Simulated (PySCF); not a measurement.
**USVWN5/STO-3G run of CH3O (SMILES C[O])**

Aim: the energy change on altering one bond length of CH3O at USVWN5/STO-3G, from 2 runs. The job is set up through a Python script.

The calculation is run with PySCF 2.14.0.

12 further runs of the same task are left out: 5 that didn't finish, 7 set aside as unsound or not needed.

## 1. The molecule

CH3O: 5 atoms, total charge 0, spin state doublet. As SMILES, `C[O]`. The shape is that of a PBE0-D4/def2-TZVP optimisation.

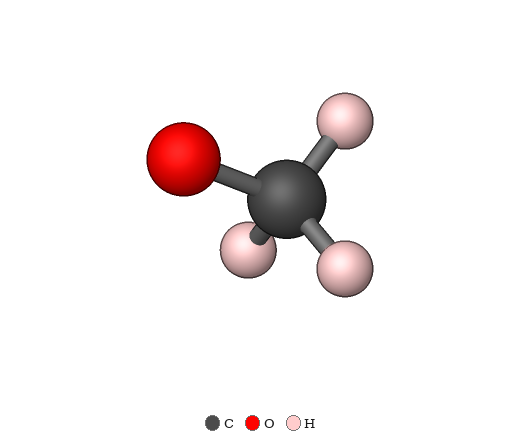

The structure, seen from a chosen angle (carbon dark grey, oxygen red, hydrogen pink).

## 2. The energy at USVWN5/STO-3G

Contents of run.py:

```python
# C[O]
from pyscf import gto, dft

system = gto.M(
    atom='''
C     -0.000300     0.051900     0.013800
O      0.981100    -0.843300    -0.254000
H     -0.948700    -0.508200    -0.108100
H     -0.041600     0.884500    -0.703800
H      0.009500     0.415200     1.052100
''',
    basis='sto-3g',
    max_memory=1860,
    charge=0,
    verbose=4,
    spin=1,
)

mf = dft.UKS(system)
mf.xc = 'svwn'
mf.conv_tol = 1e-10
mf.grids.level = 5
mf.kernel()
if not mf.converged:
    mf = mf.newton().run(mf.mo_coeff, mf.mo_occ)

energy = mf.e_tot
print('E(%s) = %.9f' % ('SVWN5', energy))
```

Launch:

```
OMP_NUM_THREADS=1 python run.py
```

What it wrote:

```text
PySCF version 2.14.0

[... 69 lines left out ...]
[... the frontier-level lines of each cycle are left out ...]
[... 22 lines left out ...]
[... 6 lines left out ...]
[... 6 lines left out ...]
[... 4 lines left out ...]


cycle= 12 E= -112.575563806426  delta_E= -4.87e-07  |g|= 1.88e-05  |ddm|= 0.0128



cycle= 13 E= -112.575563808005  delta_E= -1.58e-09  |g|= 1.32e-06  |ddm|= 0.000595



cycle= 14 E= -112.575563808016  delta_E= -1.13e-11  |g|= 1.21e-07  |ddm|= 5.79e-05



Extra cycle  E= -112.575563808016  delta_E= -2.84e-14  |g|= 8.84e-08  |ddm|= 1.07e-06
converged SCF energy = -112.575563808016  <S^2> = 0.75115353  2S+1 = 2.0011532
E(SVWN5) = -112.575563808
```

It took 2.1 s on 1 thread of Arm Neoverse V2, shared host; peak memory 0.13 GiB.

## 3. The distorted shape

Contents of calc.py:

```python
from pyscf import gto, dft

mol = gto.Mole()
mol.atom = [
    ('C', (0.049261, -0.947236, 0.874934)),
    ('O', (1.030661, -1.842436, 0.607134)),
    ('H', (-0.899139, -1.507336, 0.753034)),
    ('H', (-0.041600, 0.884500, -0.703800)),
    ('H', (0.059061, -0.583936, 1.913234)),
]
mol.basis = 'sto-3g'
mol.spin = 1
mol.max_memory = 1860
mol.verbose = 3
mol.build()

mf = dft.UKS(mol, xc='svwn')
mf.grids.level = 5
mf.conv_tol = 1e-10
mf.kernel()
if not mf.converged:
    mf = mf.newton().run(mf.mo_coeff, mf.mo_occ)

etot = mf.e_tot
print(f'total energy: {etot:.8f} hartree')
```

Launch:

```
OMP_NUM_THREADS=1 python calc.py
```

What it wrote:

```text
converged SCF energy = -112.424478588188  <S^2> = 0.78678793  2S+1 = 2.0364557
total energy: -112.42447859 hartree
```

Wall time 2.5 s (1 thread of Arm Neoverse V2, shared host); peak memory 0.13 GiB.

## 4. What came out

Level: USVWN5/STO-3G.

| quantity | value |
| --- | --- |
| first shape: total energy | -112.57556 Eh |
| first shape: dipole moment | 1.32 D |
| first shape: HOMO energy (highest over α and β) | -1.37 eV |
| first shape: LUMO energy (lowest over α and β) | -1.35 eV |
| first shape: ⟨S²⟩ | 0.751 |
| distorted shape: total energy | -112.42448 Eh |
| distorted shape: dipole moment | 1.25 D |
| distorted shape: HOMO energy (highest over α and β) | -1.85 eV |
| distorted shape: LUMO energy (lowest over α and β) | -1.16 eV |
| distorted shape: ⟨S²⟩ | 0.787 |
| energy change with the C1–H4 bond stretched from 1.100 to 2.420 Å | 4.111 eV |

With the C1–H4 bond stretched from 1.100 to 2.420 Å the energy rises by 4.11 eV (397 kJ/mol). The first shape isn't relaxed at this level, so the change isn't measured from a minimum. The minimal basis adds a large error of its own.
